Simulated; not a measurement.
# AsS3: candidate structures, part 3 of 3

2 trial structures of AsS3 are relaxed, then compared.

DFT PBE, scalar-relativistic, plane waves, PAW.

### Step 8. Relaxing cell and atoms (candidate B)

File input.yaml:

```yaml
crystal:
  lattice:
    - [4.7329824653, 0.0, 0.0]
    - [0.0, 4.7329824653, 0.0]
    - [0.0, 0.0, 4.7329824653]
  atoms:
    - { symbol: As, position: [0.0, 0.0, 0.0] }
    - { symbol: S, position: [0.5, 0.0, 0.0] }
    - { symbol: S, position: [0.0, 0.5, 0.0] }
    - { symbol: S, position: [0.0, 0.0, 0.5] }
basis:
  ecutwfc: 420
kpoints:
  mp_grid: { grid: [10, 10, 10] }
hamiltonian:
  xc: pbe
scf:
  occupations: { method: gaussian, width: 0.1 }
output:
  forces: true
  stress: true
  eigenvalues: true
relax:
  adjacent_minimum: "off"
  f_tol: 0.01
  max_steps: 80
  cell: { stress_tol: 0.05 }
```

Launch:

```sh
$ dft run input.yaml --threads 1 --pin off --max-ram 2560MiB --backend cpu --events-out ev --progress --plain --runs-dir out
```

Log:

```text
Warning: RAYON_NUM_THREADS=1 ignored (pool sized by the plan → 1); use --threads N
Engine: dft, aarch64-unknown-linux-gnu
Pseudopotentials: kind: paw
Pseudopotential: As, paw, valence charge 15, recommended cutoff 420 eV (normal), As.paw
Pseudopotential: S, paw, valence charge 6, recommended cutoff 420 eV (normal), S.paw
Functional definition: PBE
  parameter kappa = 0.804
  parameter beta = 0.06672455060314922
  exchange = pbe_x(kappa = kappa, mu = beta*pi^2/3)
  correlation = pbe_c(beta = beta)
Crystal: 4 atoms, lattice volume = 106.024 Å³
Basis set: ecut = 420 eV, 2103 PW (Γ), exchange–correlation on 64×64×64 points (8 copies of the dense FFT grid, shifted against one another)
Bands: 21, of which v1, the nominal top of the filled ones, is band 17 counted from 1 (16 counted from 0)
Symmetry: 48 space group operations
Space group: Pm-3m (ITA 221), of the structure as read, at distance tolerance 4.7e-5 Å
k-points: 56 of 1000
Non-local potential: As, projectors of the file, l = 0: 2, l = 1: 2, l = 2: 3, l = 3: 1
Non-local potential: S, projectors of the file, l = 0: 2, l = 1: 2, l = 2: 2
PAW form: soft (Blöchl's): semilocal exchange-correlation on the pseudo side does not see the compensation charge
PAW one-centre angular grid: As, 590 points (default); XC on 64 Gauss nodes
PAW one-centre angular grid: S, 110 points (default); XC on 64 Gauss nodes
Initial density: superposition of atomic densities (neutral atoms: chi_scale 0, normalization atom), corrected by the library's trained network
Initial wavefunctions: pseudopotential atomic-orbital guess
Functional: x = pbe(κ = 0.804, μ = 0.2195149727645171), c = pbe(β = 0.06672455060314922)
SCF iter   1: F=—  HF=-7558.994390 eV  |F-HF|=—  |Δ(HF+E_count)|=         —  Δρ=1.83e-3  dr2=9.91e-3  ethr=1.77e-3  ⟨swp⟩=6.0  Hψ=5906  notcnv=0
preconditioner: auto → LDOS  [metal: Δε(μ)=0.015 eV  Ē_g=9.006 eV  σ=0.100 eV  W_gap=0.08  n_scr=18 (ndim 8)  ℏωp=17.3 eV  f_vac=0.161  D(μ)=5.34/eV (n_scr^D=56)  β→1.0]
SCF iter   2: F=—  HF=-7558.996517 eV  |F-HF|=—  |Δ(HF+E_count)|=   2.13e-3  Δρ=6.15e-4  dr2=4.56e-4  ethr=3.00e-5  ⟨swp⟩=2.1  Hψ=2112  notcnv=0
SCF iter   3: F=—  HF=-7558.996631 eV  |F-HF|=—  |Δ(HF+E_count)|=   1.15e-4  Δρ=1.83e-4  dr2=5.57e-5  ethr=1.38e-6  ⟨swp⟩=2.6  Hψ=2035  notcnv=0
SCF iter   4: F=—  HF=-7558.996859 eV  |F-HF|=—  |Δ(HF+E_count)|=   2.28e-4  Δρ=8.72e-5  dr2=1.15e-5  ethr=1.69e-7  ⟨swp⟩=2.0  Hψ=2086  notcnv=0
SCF iter   5: F=—  HF=-7558.996845 eV  |F-HF|=—  |Δ(HF+E_count)|=   1.46e-5  Δρ=2.23e-5  dr2=2.90e-7  ethr=3.49e-8  ⟨swp⟩=2.0  Hψ=2022  notcnv=0
SCF iter   6: F=-7558.996845 eV  HF=-7558.996845 eV  |F-HF|=3.50e-9  |Δ(HF+E_count)|=   5.86e-7  Δρ=2.72e-6  dr2=7.62e-9  ethr=3.03e-10  ⟨swp⟩=6.4  Hψ=5191  notcnv=0
SCF 1 converged in 6 iterations: F = -7558.996845 eV  dr2 = 7.62e-9
relax step   1: F+E_penalty+E_count = -7558.99684515 eV  Δ(F+E_penalty+E_count) = +0.000e0 eV  max|allowed force component| = 1.446e-30 eV/Å  Δτ_max = 0.0000 Å  P = +1.708 GPa  Ω = 106.024 Å³  (6 SCF iters, dr2 threshold 1.00e-7 eV, accepted)
Crystal: 4 atoms, lattice volume = 108.619 Å³
Initial density: handed on by an earlier stage of this run
Initial wavefunctions: those handed on with the density
iter 1 solved again at ethr=1.45e-6 eV; its pass at ethr=3.10e-3 eV (dr2=4.77e-4 eV) is discarded
SCF iter   1: F=—  HF=-7559.014588 eV  |F-HF|=—  |Δ(HF+E_count)|=         —  Δρ=5.97e-4  dr2=4.78e-4  ethr=1.45e-6  ⟨swp⟩=2.5  Hψ=7868  notcnv=0
preconditioner: auto → LDOS  [metal: Δε(μ)=0.020 eV  Ē_g=8.867 eV  σ=0.100 eV  W_gap=0.11  n_scr=18 (ndim 8)  ℏωp=17.1 eV  f_vac=0.160  D(μ)=5.48/eV (n_scr^D=56)  β→1.0]
SCF iter   2: F=—  HF=-7559.014485 eV  |F-HF|=—  |Δ(HF+E_count)|=   1.04e-4  Δρ=2.00e-4  dr2=3.09e-5  ethr=1.45e-6  ⟨swp⟩=2.0  Hψ=2102  notcnv=0
SCF iter   3: F=—  HF=-7559.014667 eV  |F-HF|=—  |Δ(HF+E_count)|=   1.82e-4  Δρ=6.03e-5  dr2=7.24e-6  ethr=9.38e-8  ⟨swp⟩=2.0  Hψ=1938  notcnv=0
SCF iter   4: F=—  HF=-7559.014659 eV  |F-HF|=—  |Δ(HF+E_count)|=   8.14e-6  Δρ=2.91e-5  dr2=1.34e-6  ethr=2.19e-8  ⟨swp⟩=2.1  Hψ=2043  notcnv=0
SCF iter   5: F=-7559.014659 eV  HF=-7559.014659 eV  |F-HF|=2.12e-8  |Δ(HF+E_count)|=   2.25e-7  Δρ=6.63e-6  dr2=4.82e-8  ethr=1.21e-9  ⟨swp⟩=6.1  Hψ=5351  notcnv=0
SCF 2 converged in 5 iterations: F = -7559.014659 eV  dr2 = 4.82e-8
relax step   2: F+E_penalty+E_count = -7559.01465875 eV  Δ(F+E_penalty+E_count) = -1.781e-2 eV  max|allowed force component| = 7.806e-31 eV/Å  Δτ_max = 0.0000 Å  P = +0.532 GPa  Ω = 108.619 Å³  energy of the carried Pulay correction = -1.124e-4 eV  (5 SCF iters, dr2 threshold 4.00e-7 eV, accepted)
Crystal: 4 atoms, lattice volume = 109.834 Å³
Basis set: ecut = 420 eV, 2109 PW (Γ), exchange–correlation on 64×64×64 points (8 copies of the dense FFT grid, shifted against one another)
iter 1 solved again at ethr=3.95e-7 eV; its pass at ethr=3.10e-3 eV (dr2=1.30e-4 eV) is discarded
SCF iter   1: F=—  HF=-7559.016605 eV  |F-HF|=—  |Δ(HF+E_count)|=         —  Δρ=2.61e-4  dr2=9.30e-5  ethr=3.95e-7  ⟨swp⟩=2.4  Hψ=6955  notcnv=0
preconditioner: auto → LDOS  [metal: Δε(μ)=0.017 eV  Ē_g=8.807 eV  σ=0.100 eV  W_gap=0.09  n_scr=18 (ndim 8)  ℏωp=17.0 eV  f_vac=0.161  D(μ)=5.56/eV (n_scr^D=56)  β→1.0]
SCF iter   2: F=—  HF=-7559.016725 eV  |F-HF|=—  |Δ(HF+E_count)|=   1.20e-4  Δρ=8.70e-5  dr2=6.11e-6  ethr=2.82e-7  ⟨swp⟩=2.0  Hψ=2102  notcnv=0
SCF iter   3: F=—  HF=-7559.016728 eV  |F-HF|=—  |Δ(HF+E_count)|=   2.67e-6  Δρ=2.71e-5  dr2=1.48e-6  ethr=1.85e-8  ⟨swp⟩=2.0  Hψ=1951  notcnv=0
SCF iter   4: F=-7559.016726 eV  HF=-7559.016726 eV  |F-HF|=1.64e-7  |Δ(HF+E_count)|=   1.72e-6  Δρ=1.27e-5  dr2=2.58e-7  ethr=1.21e-9  ⟨swp⟩=7.0  Hψ=5657  notcnv=0
SCF 3 converged in 4 iterations: F = -7559.016726 eV  dr2 = 2.58e-7
relax step   3: F+E_penalty+E_count = -7559.01672591 eV  Δ(F+E_penalty+E_count) = -2.067e-3 eV  max|allowed force component| = 1.424e-30 eV/Å  Δτ_max = 0.0000 Å  P = +0.033 GPa  Ω = 109.834 Å³  energy of the carried Pulay correction = -1.641e-4 eV  (4 SCF iters, dr2 threshold 4.00e-7 eV, accepted)
Basis set: ecut = 420 eV, 2109 PW (Γ), exchange–correlation on 72×72×72 points (8 copies of the dense FFT grid, shifted against one another)
Initial wavefunctions: pseudopotential atomic-orbital guess (no wavefunctions were taken with the density)
iter 1 solved again at ethr=2.14e-7 eV; its pass at ethr=3.10e-3 eV (dr2=7.06e-5 eV) is discarded
SCF iter   1: F=—  HF=-7559.016714 eV  |F-HF|=—  |Δ(HF+E_count)|=         —  Δρ=2.25e-5  dr2=3.21e-7  ethr=2.14e-7  ⟨swp⟩=3.0  Hψ=8863  notcnv=0
preconditioner: auto → LDOS  [metal: Δε(μ)=0.017 eV  Ē_g=8.807 eV  σ=0.100 eV  W_gap=0.09  n_scr=18 (ndim 8)  ℏωp=17.0 eV  f_vac=0.154  D(μ)=5.57/eV (n_scr^D=56)  β→1.0]
SCF iter   2: F=—  HF=-7559.016895 eV  |F-HF|=—  |Δ(HF+E_count)|=   1.81e-4  Δρ=5.00e-6  dr2=3.11e-8  ethr=9.73e-10  ⟨swp⟩=2.0  Hψ=2096  notcnv=0
SCF iter   3: F=—  HF=-7559.016895 eV  |F-HF|=—  |Δ(HF+E_count)|=   3.50e-9  Δρ=1.73e-6  dr2=5.44e-9  ethr=9.43e-11  ⟨swp⟩=2.0  Hψ=2094  notcnv=0
SCF iter   4: F=—  HF=-7559.016895 eV  |F-HF|=—  |Δ(HF+E_count)|=   5.26e-9  Δρ=7.86e-7  dr2=8.91e-10  ethr=1.65e-11  ⟨swp⟩=2.0  Hψ=2029  notcnv=0
SCF iter   5: F=—  HF=-7559.016895 eV  |F-HF|=—  |Δ(HF+E_count)|=   1.04e-9  Δρ=2.06e-7  dr2=5.58e-11  ethr=2.70e-12  ⟨swp⟩=2.0  Hψ=2070  notcnv=0
SCF iter   6: F=-7559.016895 eV  HF=-7559.016895 eV  |F-HF|=0.00e0  |Δ(HF+E_count)|=  1.64e-11  Δρ=2.22e-8  dr2=8.04e-13  ethr=1.00e-12  ⟨swp⟩=4.4  Hψ=4088  notcnv=0
SCF 4 converged in 6 iterations: F = -7559.016895 eV  dr2 = 8.04e-13
relax step   4: F+E_penalty+E_count = -7559.01689458 eV  Δ(F+E_penalty+E_count) = -1.687e-4 eV  max|allowed force component| = 4.622e-31 eV/Å  Δτ_max = 0.0000 Å  P = +0.033 GPa  Ω = 109.834 Å³  stress off target by 3.32e-2 GPa  SCF on the basis re-selected at this cell (its energy is not comparable with the rows above)  (6 SCF iters)
basis re-selected at this cell: Δ(F+E_penalty+E_count) = -1.687e-4 eV, ΔP = +0.001 GPa vs the last step (what re-selecting the basis moved, of the pressure what is left beyond the Pulay correction that the steps carried, after the strain that the cell walked since its last selection, with what the two solves' SCF thresholds leave and, on support functions, any second-order correction that the steps lacked; it is no measure of the basis error at this ecutwfc). The dense FFT grid was sized anew with the basis: this SCF ran on 36×36×36 points, the steps before it on 32×32×32, so part of this shift can come from that change (see relax.cell in the input reference). This SCF's stress stands 3.32e-2 GPa from its target on what of the cell is left free (relax.cell.stress_tol is 5.00e-2 GPa) and its largest allowed force component is 4.62e-31 eV/Å (relax.f_tol is 1.00e-2 eV/Å): within both
SCF converged after 6 iterations
Free energy (F): -7559.016895 eV
Harris-Foulkes:  -7559.016895 eV  (|F-HF|=0.00e0)
Internal energy: -7558.989061 eV  (E = F + TS)
E sigma→0 (E₀):  -7559.002978 eV
Entropy (-TS):   -0.027834 eV (-6.958 meV/atom)
Fermi energy:    2.867313 eV
--- Per-component energies (eV) ---
  E_band       = -395.556563
  E_kinetic    = 415.162625
  E_local      = -3295.130776  (includes V_loc(G=0)·N_el)
  E_nonlocal   = -582.164415
  E_hartree    = 1592.872663
  E_xc         = -365.388534
  E_vxc        = -334.624256  (∫ρ·V_xc dr)
  E_paw        = -3636.844621  (= ΣΔE_a)
  E_vpaw       = 215.454934  (= ΣTr[D̂ρ^β])
  E_aug_tail   = 0.000014  (compensation charges beyond the density's cutoff)
  E_ewald      = -1687.496017
  E_smearing   = -0.027834  (= −TS)
  E_closure    = 0.000000  (closes the sum)
  Σ components = -7559.016895   (vs F -7559.016895, Δ=0.00e0)
--- Forces (eV/Å), atoms counted from 1 ---
  atom   1  As    -0.00000000    -0.00000000     0.00000000
  atom   2  S     -0.00000000     0.00000000     0.00000000
  atom   3  S      0.00000000     0.00000000     0.00000000
  atom   4  S      0.00000000    -0.00000000     0.00000000
  max |Σ_I F_I| component: 5.18e-31 eV/Å
--- Stress (GPa, compression-positive) ---
        0.033224      -0.000000       0.000000
       -0.000000       0.033224      -0.000000
        0.000000      -0.000000       0.033224
  P = ⅓ Tr σ = 0.0332 GPa (0.332 kbar)
--- Band table (eV; the first three rows and the last of 56) ---
  k-point 0: bands = ["-33.6131", "-33.6131", "-33.5936", "-33.5936", "-33.5936", "-12.0403", "-8.2276", "-8.2276", "-3.7215", "-3.1489", "-3.1489", "-3.1489", "2.4663", "2.4663", "2.4663", "2.5657", "2.5657", "2.5657", "8.7246", "9.0466", "9.0466"]
  k-point 1: bands = ["-33.6131", "-33.6131", "-33.5936", "-33.5936", "-33.5936", "-12.0033", "-8.3227", "-8.2256", "-4.2006", "-3.1318", "-3.1318", "-2.4554", "2.4037", "2.4037", "2.4317", "2.5184", "2.5401", "2.5401", "8.8642", "9.0705", "9.2271"]
  k-point 2: bands = ["-33.6131", "-33.6130", "-33.5936", "-33.5936", "-33.5936", "-11.8984", "-8.5790", "-8.2202", "-4.6639", "-3.0859", "-3.0859", "-1.3894", "2.1917", "2.1917", "2.3436", "2.4160", "2.5335", "2.5335", "8.9753", "9.1356", "9.3196"]
  k-point 55: bands = ["-33.6124", "-33.6124", "-33.5937", "-33.5937", "-33.5937", "-9.6080", "-9.2358", "-9.2358", "-9.2358", "0.1215", "0.1215", "0.1215", "1.5496", "1.5496", "3.7011", "3.7011", "3.7011", "3.8468", "3.8468", "3.8468", "5.9376"]
--- Relaxed structure (3 steps of the walk, 3 accepted, 1 SCFs on fresh bases) ---
  F+E_penalty+E_count = -7559.01689458 eV   max|allowed force component| = 4.622e-31 eV/Å   (the final SCF, on the basis selected at the relaxed cell)
  cell:  # Å, volume = 109.8338 Å³
    - [4.78900553107077, -9.62964972193618e-35, 2.5679065925163143e-34]
    - [1.6049416203226964e-34, 4.78900553107077, 0.0]
    - [2.5679065925163143e-34, 0.0, 4.78900553107077]
  atoms:
    - { symbol: As, position: [-1.059679092478323e-37, 1.3245988656028732e-38, 2.4836228729779984e-38] }
    - { symbol: S, position: [0.5, -3.311497163980285e-38, -2.1524731565996805e-38] }
    - { symbol: S, position: [-2.649197731195721e-38, 0.5, -2.152473156542381e-38] }
    - { symbol: S, position: [-1.924390591266381e-48, 1.2583689222828456e-37, 0.5] }
```

Wall time 24 s (1 thread of Arm Neoverse V2, shared host); peak memory 0.42 GiB.

Step by step:

| step | energy from step 1 (eV/cell) | largest force component (eV/Å) | pressure (GPa) | volume (Å³) |
| --- | --- | --- | --- | --- |
| 1 | 0.0000 | 0.0000 | 1.71 | 106.02 |
| 2 | -0.0178 | 0.0000 | 0.53 | 108.62 |
| 3 | -0.0199 | 0.0000 | 0.03 | 109.83 |
| 4 | -0.0201 | 0.0000 | 0.03 | 109.83 |

Step 1 is the start. Step 4 repeats the geometry before it on a plane-wave basis chosen anew for that cell, so its energy need not be comparable with the rows above.

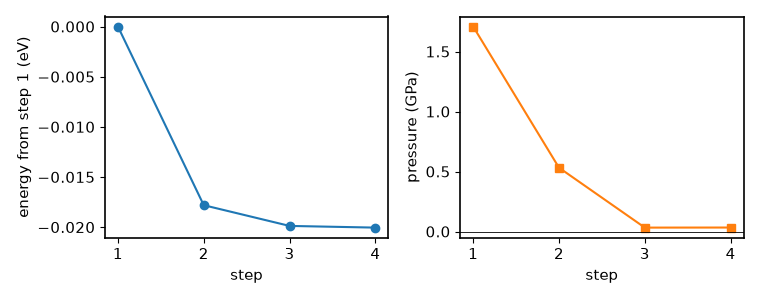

Energy and pressure along the relaxation.

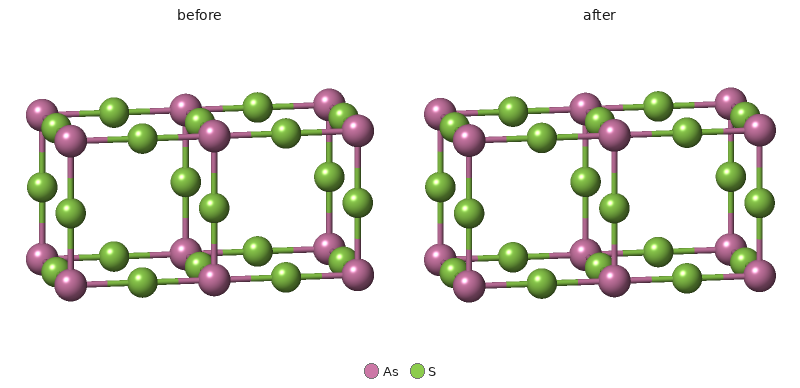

The structure before (left) and after (right) the relaxation, drawn at the same scale. The change is too small to see at this scale.

|  | before | after | change |
| --- | --- | --- | --- |
| a (Å) | 4.733 | 4.789 | +1.2 % |
| b (Å) | 4.733 | 4.789 | +1.2 % |
| c (Å) | 4.733 | 4.789 | +1.2 % |
| volume (Å³/atom) | 26.51 | 27.46 | +3.6 % |
| shortest distance (Å) | 2.366 | 2.395 | +1.2 % |
| space group (0.01 Å) | Pm-3m | Pm-3m | same |

The run keeps the 48 symmetry operations of the start, so it could not have lowered the symmetry.

### Step 9. Ranking

What follows sums up all 3 parts.

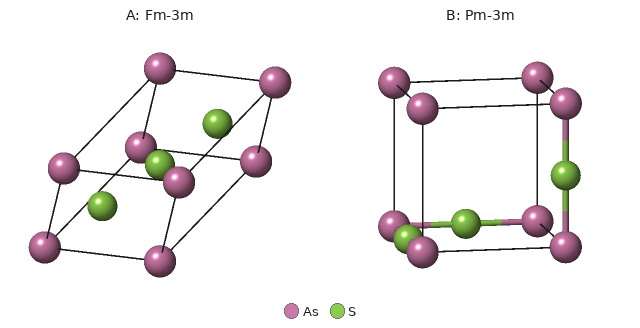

The relaxed structures, one cell each, at one scale.

Formation energies count from the elements, computed with the same settings in runs not shown here.

Rows marked E are candidates relaxed earlier by the same steps.

| candidate | start | space group at the end | atoms | volume (Å³/atom) | energy above the lowest (meV/atom) | gap on the mesh (eV) | formation energy (eV/atom) |
| --- | --- | --- | --- | --- | --- | --- | --- |
| E2 | anti-Li3N type (P6/mmm, No. 191) | P6/mmm | 4 | 22.18 | 0.0 | 0.00 | +0.781 |
| A | BiF3 (D0_3) type (Fm-3m, No. 225) | Fm-3m | 4 | 16.63 | 4.3 | 0.00 | +0.785 |
| E3 | Cu3Pd type (P4/mmm, No. 123) | P4/mmm | 4 | 16.64 | 19.3 | 0.00 | +0.800 |
| B | ReO3 type (Pm-3m, No. 221) | Pm-3m | 4 | 27.46 | 47.0 | 0.00 | +0.828 |
| E1 | Cu3Au (L1_2) type (Pm-3m, No. 221) | Pm-3m | 4 | 16.88 | 200.9 | 0.00 | +0.982 |

**Reading.** E2 (P6/mmm) is lowest, 4 meV/atom under A. Other structures, not tried here, may lie lower. The lowest formation energy here, +0.78 eV/atom, is positive, so the elements lie lower than the structures tried; another structure of the compound can lie lower. Spin polarisation is off in the runs that give these values; a magnetic solution could lie lower.
